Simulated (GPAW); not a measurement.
**A Ti chain with an O atom bridging one bond: relaxation, then transmission at several levels**

How well does a Ti chain with an O atom bridging one bond conduct once its atoms have relaxed, and how much do cheaper levels lose?

Program: GPAW 26.7.0. Level of theory: GPAW LCAO, PAW setups; relaxation of the junction within the symmetry of its start, lead ends held, in the first sound run; inputs show where later runs differ. Results are calculated unless marked as measured.

### Step 1. Starting point

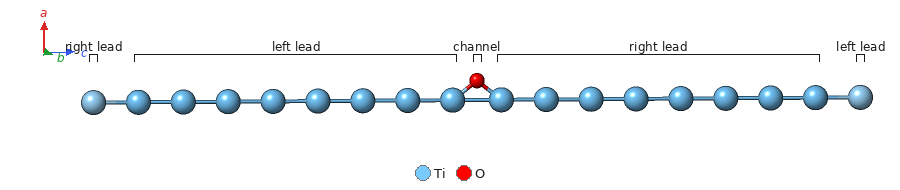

The cell as given, from the side, with the c axis across the page (titanium blue, oxygen red). Some periodic images of atoms are drawn too.

The cell holds 17 atoms: 16 Ti and 1 O. Its edges and angles: a = 9.000 Å, b = 9.000 Å, c = 37.000 Å, α = 90.0°, β = 90.0°, γ = 90.0°. Regions: left lead, 8 atoms (8 Ti); channel, 1 atom (1 O); right lead, 8 atoms (8 Ti). Vacuum lies along a and b. The structure is stacked along c, and the current runs across the ab planes.

### Step 2. Relaxing the atoms

Transmission follows bond lengths closely, so the atoms between the held lead ends are relaxed first, within whatever symmetry the start has.

The input, run.py:

```python
import json
from ase import Atoms
from ase.constraints import FixAtoms
from ase.optimize import BFGS
from gpaw import GPAW, FermiDirac

device = Atoms(
    ['Ti', 'Ti', 'Ti', 'Ti', 'Ti', 'Ti', 'Ti', 'Ti', 'O', 'Ti', 'Ti', 'Ti', 'Ti', 'Ti', 'Ti', 'Ti', 'Ti'],
    positions=[
        [4.50000, 4.50000, 1.15000],
        [4.50000, 4.50000, 3.45000],
        [4.50000, 4.50000, 5.75000],
        [4.50000, 4.50000, 8.05000],
        [4.50000, 4.50000, 10.35000],
        [4.50000, 4.50000, 12.65000],
        [4.50000, 4.50000, 14.95000],
        [4.50000, 4.50000, 17.25000],
        [5.48103, 4.50000, 18.50000],
        [4.50000, 4.50000, 19.75000],
        [4.50000, 4.50000, 22.05000],
        [4.50000, 4.50000, 24.35000],
        [4.50000, 4.50000, 26.65000],
        [4.50000, 4.50000, 28.95000],
        [4.50000, 4.50000, 31.25000],
        [4.50000, 4.50000, 33.55000],
        [4.50000, 4.50000, 35.85000]],
    cell=[[9.0, 0.0, 0.0], [0.0, 9.0, 0.0], [0.0, 0.0, 37.0]],
    pbc=True)

device.set_constraint(FixAtoms([0, 1, 2, 3, 4, 5, 6, 10, 11, 12, 13, 14, 15, 16]))
device.calc = GPAW(mode='lcao', basis='dzp', xc='PBE', h=0.18,
                   kpts={'size': (1, 1, 2), 'gamma': True},
                   symmetry={'tolerance': 1e-3, 'extra_ids': [1, 1, 1, 1, 1, 1, 1, 0, 0, 0, 1, 1, 1, 1, 1, 1, 1]},
                   occupations=FermiDirac(0.1), maxiter=250,
                   mixer=dict(beta=0.1, nmaxold=8, weight=100.0),
                   convergence=dict(density=0.0001), txt='relax.txt')
path = []
opt = BFGS(device, maxstep=0.15)
opt.attach(lambda: path.append((device.get_potential_energy(), device.positions.tolist(), device.get_forces().tolist())))
relaxed = bool(opt.run(fmax=0.05, steps=50))
json.dump(dict(relaxed=relaxed, path=path, positions=device.positions.tolist(), moments=device.get_magnetic_moments().tolist(),
               forces=device.get_forces(apply_constraint=False).tolist()), open('result.json', 'w'))
```

On the command line:

```console
OMP_NUM_THREADS=1 OPENBLAS_NUM_THREADS=1 python run.py
```

What it wrote:

```text
Step          Energy          fmax
BFGS:    0      -51.977850       13.439719
BFGS:    1      -54.371635        1.405350
BFGS:    2      -54.413998        0.559078
BFGS:    3      -54.427578        0.275235
BFGS:    4      -54.430738        0.284186
BFGS:    5      -54.438647        0.654415
BFGS:    6      -54.445030        0.630105
BFGS:    7      -54.466471        0.303919
BFGS:    8      -54.470555        0.272904
BFGS:    9      -54.475398        0.223630
BFGS:   10      -54.489147        0.169678
BFGS:   11      -54.531190        0.301976
BFGS:   12      -54.582570        0.423217
BFGS:   13      -54.627860        0.820280
BFGS:   14      -54.713368        0.348938
BFGS:   15      -54.769295        0.144090
BFGS:   16      -54.808079        0.264694
BFGS:   17      -54.833053        0.269226
BFGS:   18      -54.848159        0.232138
BFGS:   19      -54.853231        0.187837
BFGS:   20      -54.856602        0.134330
BFGS:   21      -54.858923        0.049735
```

Run time: 59 min. Hardware: 1 thread of Arm Neoverse V1, shared host; peak memory 1.9 GiB.

This run has no spin polarisation, although Ti can carry a moment.

The steps of the relaxation:

```
step  energy less that of the first step (eV)  largest force (eV/Å)
   1                                   0.0000               13.4397
   2                                  -2.4113                1.4054
   3                                  -2.4556                0.5591
   4                                  -2.4704                0.2752
   5                                  -2.4738                0.2842
   6                                  -2.4815                0.6544
   7                                  -2.4872                0.6301
   8                                  -2.5011                0.3039
   9                                  -2.5071                0.2729
  10                                  -2.5135                0.2236
  11                                  -2.5311                0.1697
  12                                  -2.5806                0.3020
  13                                  -2.6379                0.4232
  14                                  -2.6688                0.8203
  15                                  -2.7583                0.3489
  16                                  -2.8147                0.1441
  17                                  -2.8523                0.2647
  18                                  -2.8753                0.2692
  19                                  -2.8894                0.2321
  20                                  -2.8974                0.1878
  21                                  -2.9044                0.1343
  22                                  -2.9051                0.0497
```

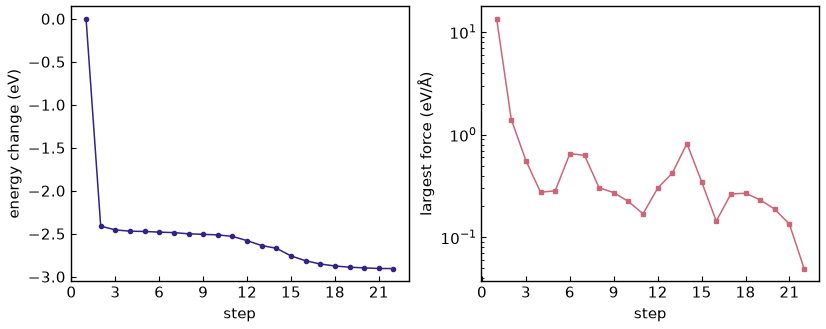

Energy and largest force along the relaxation.

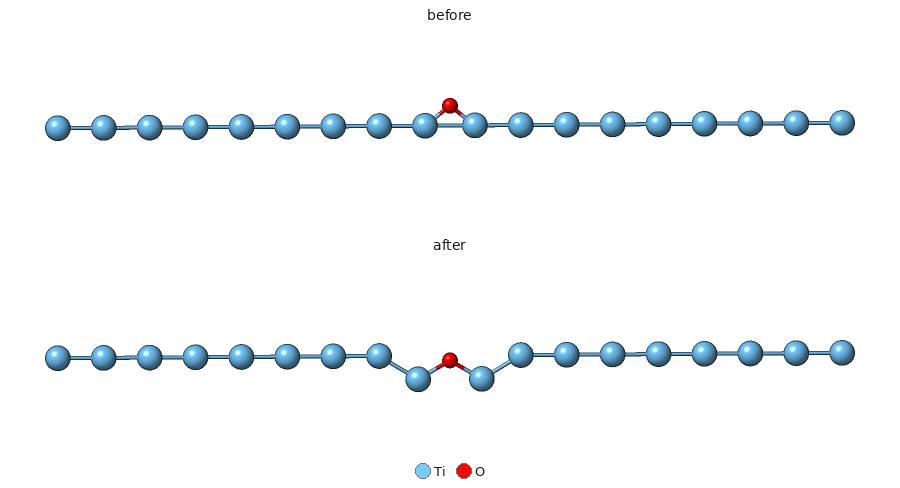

Before and after, at one scale.

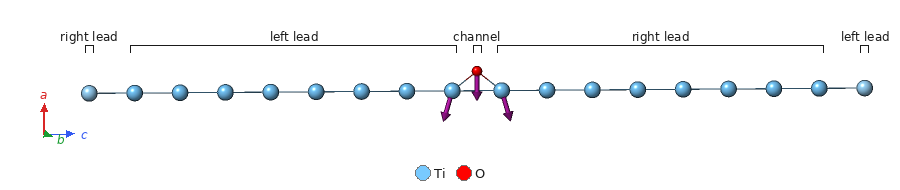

Displacements in the relaxation, scaled; the longest in the cell stands for 1.22 Å. Some periodic images of atoms are drawn too.

The atoms that moved most (Å):

```
atom      dx     dy      dz  length
  O9  -1.224  0.000   0.000   1.224
 Ti8  -1.168  0.000  -0.345   1.218
Ti10  -1.168  0.000   0.345   1.218
```

Final coordinates:

```cif
data_structure
_symmetry_space_group_name_H-M 'P 1'
_symmetry_Int_Tables_number 1
_cell_length_a 9.0000
_cell_length_b 9.0000
_cell_length_c 37.0000
_cell_angle_alpha 90.000
_cell_angle_beta 90.000
_cell_angle_gamma 90.000
_cell_volume 2997.00
loop_
_atom_site_label
_atom_site_type_symbol
_atom_site_fract_x
_atom_site_fract_y
_atom_site_fract_z
_atom_site_occupancy
Ti1 Ti 0.50000 0.50000 0.03108 1
Ti2 Ti 0.50000 0.50000 0.09324 1
Ti3 Ti 0.50000 0.50000 0.15541 1
Ti4 Ti 0.50000 0.50000 0.21757 1
Ti5 Ti 0.50000 0.50000 0.27973 1
Ti6 Ti 0.50000 0.50000 0.34189 1
Ti7 Ti 0.50000 0.50000 0.40405 1
Ti8 Ti 0.37020 0.50000 0.45688 1
O9 O 0.47302 0.50000 0.50000 1
Ti10 Ti 0.37020 0.50000 0.54312 1
Ti11 Ti 0.50000 0.50000 0.59595 1
Ti12 Ti 0.50000 0.50000 0.65811 1
Ti13 Ti 0.50000 0.50000 0.72027 1
Ti14 Ti 0.50000 0.50000 0.78243 1
Ti15 Ti 0.50000 0.50000 0.84459 1
Ti16 Ti 0.50000 0.50000 0.90676 1
Ti17 Ti 0.50000 0.50000 0.96892 1
```

The relaxation lowered the energy of the cell by 2.91 eV (energies extrapolated to zero smearing; the optimiser's log prints free energies). The largest force left on a free atom is 0.050 eV/Å.

### Step 3. Double-zeta polarised basis

The script solves lead and junction separately, takes H and S in the orbital basis, and joins semi-infinite leads through their self-energies; the dzp basis is the working standard.

This step: GPAW LCAO, PAW setups; Landauer transmission from Green's functions with principal layers (ASE), zero bias (GPAW 26.7.0).

The input, run.py:

```python
import json
import numpy as np
from ase import Atoms
from ase.transport.calculators import TransportCalculator
from gpaw import GPAW, FermiDirac
from gpaw.lcao.tools import get_lcao_hamiltonian
from scipy.linalg import eigh

# The junction with lead layers at both ends, along the third cell vector
device = Atoms(
    ['Ti', 'Ti', 'Ti', 'Ti', 'Ti', 'Ti', 'Ti', 'Ti', 'O', 'Ti', 'Ti', 'Ti', 'Ti', 'Ti', 'Ti', 'Ti', 'Ti'],
    positions=[
        [4.50000, 4.50000, 1.15000],
        [4.50000, 4.50000, 3.45000],
        [4.50000, 4.50000, 5.75000],
        [4.50000, 4.50000, 8.05000],
        [4.50000, 4.50000, 10.35000],
        [4.50000, 4.50000, 12.65000],
        [4.50000, 4.50000, 14.95000],
        [3.33176, 4.50000, 16.90473],
        [4.25717, 4.50000, 18.50000],
        [3.33176, 4.50000, 20.09527],
        [4.50000, 4.50000, 22.05000],
        [4.50000, 4.50000, 24.35000],
        [4.50000, 4.50000, 26.65000],
        [4.50000, 4.50000, 28.95000],
        [4.50000, 4.50000, 31.25000],
        [4.50000, 4.50000, 33.55000],
        [4.50000, 4.50000, 35.85000]],
    cell=[[9.0, 0.0, 0.0], [0.0, 9.0, 0.0], [0.0, 0.0, 37.0]],
    pbc=True)

# One principal layer of the lead: the first 5 atoms of the device
lead = Atoms(
    ['Ti', 'Ti', 'Ti', 'Ti', 'Ti'],
    positions=[
        [4.50000, 4.50000, 1.15000],
        [4.50000, 4.50000, 3.45000],
        [4.50000, 4.50000, 5.75000],
        [4.50000, 4.50000, 8.05000],
        [4.50000, 4.50000, 10.35000]],
    cell=[[9.0, 0.0, 0.0], [0.0, 9.0, 0.0], [0.0, 0.0, 11.5]],
    pbc=True)

settings = dict(mode='lcao', basis='dzp', xc='PBE', h=0.18,
                occupations=FermiDirac(0.1), maxiter=250,
                mixer=dict(beta=0.1, nmaxold=8, weight=100.0),
                convergence=dict(density=0.0001))
energies = np.arange(-2, 2 + 1e-9, 0.025)
eta = 0.0001
n1, n2 = 1, 1
# k and -k transmit alike, so half of the mesh across the current serves
mesh = [(i, j) for i in range(n1) for j in range(n2) if (i, j) <= (-i % n1, -j % n2)]
weights = np.array([1 if (i, j) == (-i % n1, -j % n2) else 2 for i, j in mesh]) / (n1 * n2)

# [... helper functions left out ...]
fermi_lead = ground_state(lead, (1, 1, 10), 'lead.txt')
fermi_device = ground_state(device, (1, 1, 2), 'device.txt')
# [... loop over the mesh left out, but for ...]
        # Shift the lead onto the potential of the device's first layer
        shift = ((H[:, 0, 0] - H0[:, 0, 0]) / S0[0, 0]).real.mean()
# [...]
kT = 8.617333e-5 * 300
bias = [0.1, 0.2, 0.5, 1.0, 1.5, 2.0]
# [... integrals and printing left out ...]
```

What it wrote:

```text
basis functions: device 477, principal layer 145
Fermi level: lead -2.0137 eV, device -2.0267 eV; lead shifted by 0.0026 eV
largest coupling past the next layer 1.94e-07 eV, largest misfit of the first layer 0.019 eV
  E-E_F (eV)   T (one spin)  [channel counts left out]
    -2.000    4.9818e-02
    -1.975    5.3819e-02
    -1.950    5.8038e-02
    -1.925    6.2493e-02
    -1.900    6.7201e-02
    -1.875    7.2180e-02
    -1.850    7.7452e-02
    -1.825    8.3036e-02
    -1.800    8.8954e-02
    -1.775    9.5227e-02
    -1.750    1.0187e-01
    -1.725    1.0891e-01
    -1.700    1.1635e-01
    -1.675    1.2421e-01
    -1.650    1.3250e-01
    -1.625    1.4122e-01
[...]
1.825    1.1157e+00
     1.850    1.0742e+00
     1.875    1.0383e+00
     1.900    1.0067e+00
     1.925    9.8082e-01
     1.950    9.5711e-01
     1.975    9.3644e-01
     2.000    9.1831e-01
conductance at 300 K: 1.5527 G0 a cell; thermopower -1.766 uV/K
current from the zero-bias T(E) at 0.1 V: 12.002 uA
current from the zero-bias T(E) at 0.2 V: 23.861 uA
current from the zero-bias T(E) at 0.5 V: 58.982 uA
current from the zero-bias T(E) at 1.0 V: 122.73 uA
current from the zero-bias T(E) at 1.5 V: 196.67 uA
current from the zero-bias T(E) at 2.0 V: 263.13 uA
```

Elapsed: 6.2 min, on 1 thread; peak memory 2.1 GiB.

Numbers from this step:

```yaml
conductance: 1.553 G₀
largest_coupling_past_the_next_principal_layer: 1.94e-7 eV
largest_misfit_of_the_first_principal_layer: 0.01885 eV
shift_that_aligns_the_lead: 0.002572 eV
basis_functions_of_the_junction: 477
basis_functions_of_a_principal_layer: 145
transmission_at_the_fermi_level_one_spin: 1.559
```

One spin. Table of transmission, zone mean by energy, zero at the Fermi level:

```
energy (eV)  transmission, zone mean
     -2.000                   0.0498
     -1.800                   0.0890
     -1.600                    0.150
     -1.400                    0.237
     -1.200                    0.335
     -1.025                    0.979
     -1.000                    0.842
     -0.800                    0.862
     -0.600                     1.10
     -0.400                     1.32
     -0.200                     1.46
      0.000                     1.56
      0.200                     1.55
      0.400                     2.00
      0.600                     2.77
      0.750                     2.94
      0.800                     2.91
      0.925                     2.87
      1.000                     2.68
      1.200                     2.14
      1.400                     1.92
      1.600                     1.56
      1.625                     1.65
      1.800                     1.16
      2.000                    0.918
```

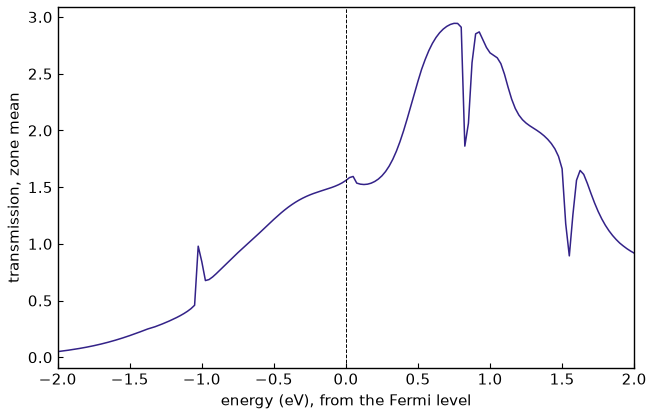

Transmission, zone mean, plotted against energy.

Not self-consistent under bias; the bias window is split evenly. Current through one cell, from the zero-bias transmission against bias:

```
bias (V)  current through one cell, from the zero-bias transmission (μA)
   0.100                                                            12.0
   0.200                                                            23.9
   0.500                                                            59.0
   1.000                                                             123
   1.500                                                             197
   2.000                                                             263
```

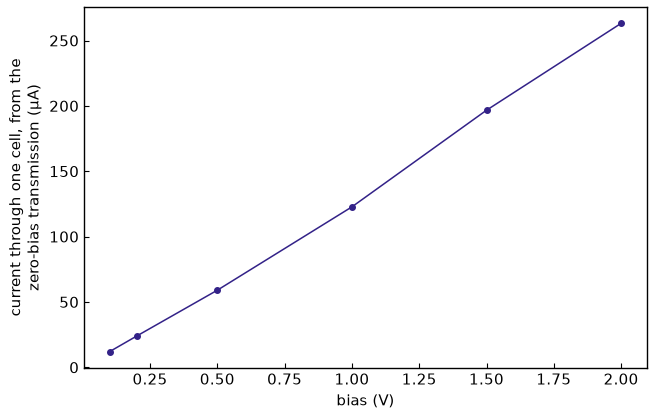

Current through one cell, from the zero-bias transmission against bias.

Table of transmission of the three most open eigenchannels by energy, zero at the Fermi level:

```
energy (eV)  channel 1  channel 2  channel 3
    -2.0000     0.0498     5.2e-5          0
    -1.7500      0.102     5.7e-5          0
    -1.5000      0.191     6.1e-5          0
    -1.2500      0.302    0.00390     1.5e-4
    -1.0000      0.536      0.301    0.00367
    -0.7500      0.637      0.217     0.0491
    -0.5000      0.723      0.377     0.0658
    -0.2500      0.784      0.553     0.0767
     0.0000      0.747      0.678     0.0746
     0.2500      0.670      0.460      0.296
     0.5000      0.779      0.716      0.490
     0.7500      0.908      0.866      0.757
     1.0000      0.913      0.729      0.521
     1.2500      0.997      0.959     0.0732
     1.5000      0.920      0.731     0.0111
     1.7500      0.957      0.329     2.9e-4
     2.0000      0.845     0.0731     3.8e-4
```

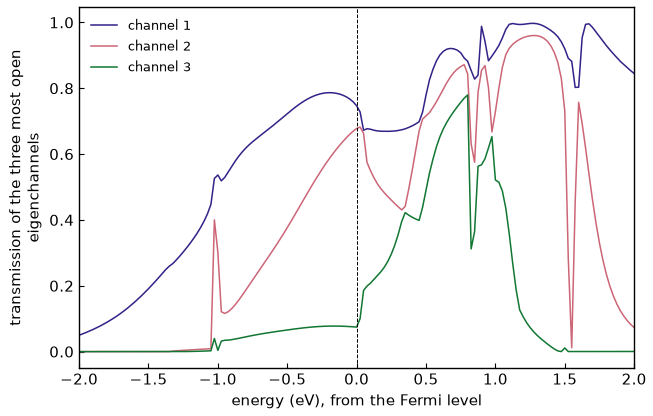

Transmission of the three most open eigenchannels against energy.

Couplings past the next layer reach 1.9e-7 eV, small enough to drop; the matrix elements of the cell's first layer differ from the bulk lead's by up to 0.019 eV. That layer keeps its own values in the calculation, and only beyond it is the lead taken as perfect. The Fermi levels of lead and junction count from different zeros of potential, one for each periodic cell; with both set to zero, the small remaining shift is what aligns them. By hand: G = 1.553 × 77.48 μS = 120 μS, a resistance of 8.31 kΩ; at 0.1 V a linear junction would pass 12.0 μA, and the integral over the bias window gives 12.0 μA.

### Step 4. Single-zeta polarised basis

One radial function a shell plus polarisation makes the matrices smaller; the question is what that costs.

Edit run.py of step 3 so:

```diff
@@ -44,3 +44,3 @@
 
-settings = dict(mode='lcao', basis='dzp', xc='PBE', h=0.18,
+settings = dict(mode='lcao', basis='szp(dzp)', xc='PBE', h=0.18,
                 occupations=FermiDirac(0.1), maxiter=250,
```

What it wrote:

```text
basis functions: device 265, principal layer 80
Fermi level: lead -1.8840 eV, device -1.8981 eV; lead shifted by 0.0051 eV
largest coupling past the next layer 2.02e-07 eV, largest misfit of the first layer 0.020 eV
  E-E_F (eV)   T (one spin)  [channel counts left out]
    -2.000    5.8711e-02
    -1.975    6.3094e-02
    -1.950    6.7744e-02
    -1.925    7.2669e-02
    -1.900    7.7878e-02
    -1.875    8.3375e-02
    -1.850    8.9163e-02
    -1.825    9.5245e-02
    -1.800    1.0162e-01
    -1.775    1.0829e-01
    -1.750    1.1524e-01
    -1.725    1.2248e-01
    -1.700    1.3000e-01
    -1.675    1.3780e-01
    -1.650    1.4587e-01
    -1.625    1.5420e-01
[...]
1.825    9.9387e-01
     1.850    9.6853e-01
     1.875    9.4629e-01
     1.900    9.2661e-01
     1.925    9.0911e-01
     1.950    8.9346e-01
     1.975    8.7943e-01
     2.000    8.6682e-01
conductance at 300 K: 1.4972 G0 a cell; thermopower -1.203 uV/K
current from the zero-bias T(E) at 0.1 V: 11.601 uA
current from the zero-bias T(E) at 0.2 V: 23.189 uA
current from the zero-bias T(E) at 0.5 V: 57.579 uA
current from the zero-bias T(E) at 1.0 V: 119.41 uA
current from the zero-bias T(E) at 1.5 V: 187.1 uA
current from the zero-bias T(E) at 2.0 V: 259.49 uA
```

Wall time 3.9 min (1 thread); peak memory 2 GiB.

Numbers from this step:

| Quantity | Value |
| --- | --- |
| conductance | 1.497 G₀ |
| largest coupling past the next principal layer | 2.02e-7 eV |
| largest misfit of the first principal layer | 0.02043 eV |
| shift that aligns the lead | 0.005100 eV |
| basis functions of the junction | 265 |
| basis functions of a principal layer | 80 |
| transmission at the Fermi level (one spin) | 1.495 |

One spin. The transmission, zone mean by energy, zero at the Fermi level:

```
energy (eV)  transmission, zone mean
     -2.000                   0.0587
     -1.800                    0.102
     -1.600                    0.163
     -1.400                    0.241
     -1.200                    0.347
     -1.000                    0.724
     -0.950                     1.51
     -0.800                    0.916
     -0.600                     1.15
     -0.400                     1.35
     -0.200                     1.46
      0.000                     1.50
      0.200                     1.48
      0.400                     1.84
      0.600                     2.70
      0.625                     2.85
      0.800                     2.64
      0.900                     3.15
      1.000                     2.85
      1.200                     2.06
      1.400                     1.81
      1.575                     1.55
      1.600                     1.50
      1.800                     1.02
      2.000                    0.867
```

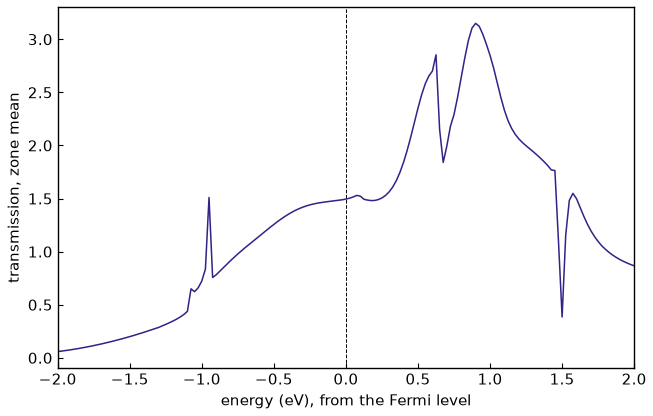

Transmission, zone mean against energy.

Not self-consistent under bias; the bias window is split evenly. The current through one cell, from the zero-bias transmission by bias:

```
bias (V)  current through one cell, from the zero-bias transmission (μA)
   0.100                                                            11.6
   0.200                                                            23.2
   0.500                                                            57.6
   1.000                                                             119
   1.500                                                             187
   2.000                                                             259
```

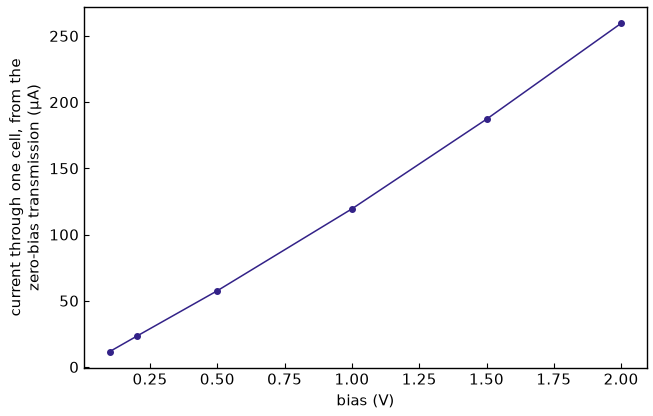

Current through one cell, from the zero-bias transmission, plotted against bias.

The transmission of the three most open eigenchannels by energy, zero at the Fermi level:

```
energy (eV)  channel 1  channel 2  channel 3
     -2.000     0.0587     3.8e-7          0
     -1.800      0.102     4.0e-7          0
     -1.600      0.163     4.0e-7          0
     -1.400      0.241     3.9e-7          0
     -1.200      0.337    0.00892     5.0e-4
     -1.000      0.521      0.169     0.0271
     -0.800      0.625      0.241     0.0454
     -0.600      0.684      0.383     0.0578
     -0.400      0.745      0.508     0.0650
     -0.200      0.764      0.619     0.0654
      0.000      0.721      0.698     0.0582
      0.200      0.644      0.576      0.180
      0.400      0.680      0.474      0.443
      0.600      0.863      0.760      0.616
      0.800      0.812      0.706      0.599
      1.000      0.980      0.856      0.566
      1.200      0.997      0.956     0.0548
      1.400      0.973      0.827    0.00893
      1.600      0.996      0.503     7.3e-7
      1.800      0.903      0.120     7.2e-7
      2.000      0.825     0.0423     7.4e-7
```

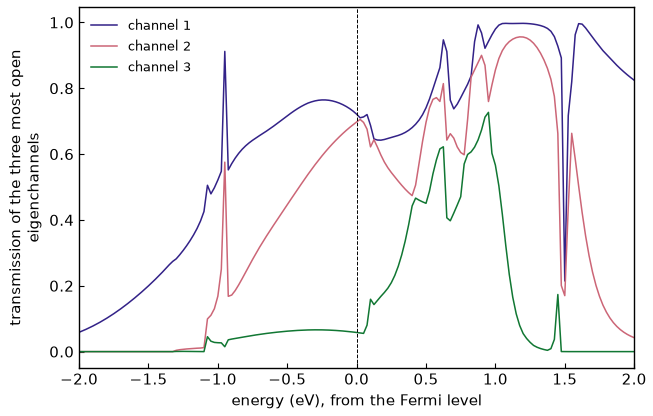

Transmission of the three most open eigenchannels against energy.

The conductance, 1.50 G₀, lies 3.6 % below that of the dzp run.

(Continued in part 2 of 2.)

[Logs are printed without paths, hosts, clocks, repeated set-up lines and the standing remarks that a program may print on its own settings, such as how far it seeks lower states.]

[Hosts, paths, dates, database ids (printed as entryN), source tags and the programs' standing remarks are cut or masked in the printed files.]
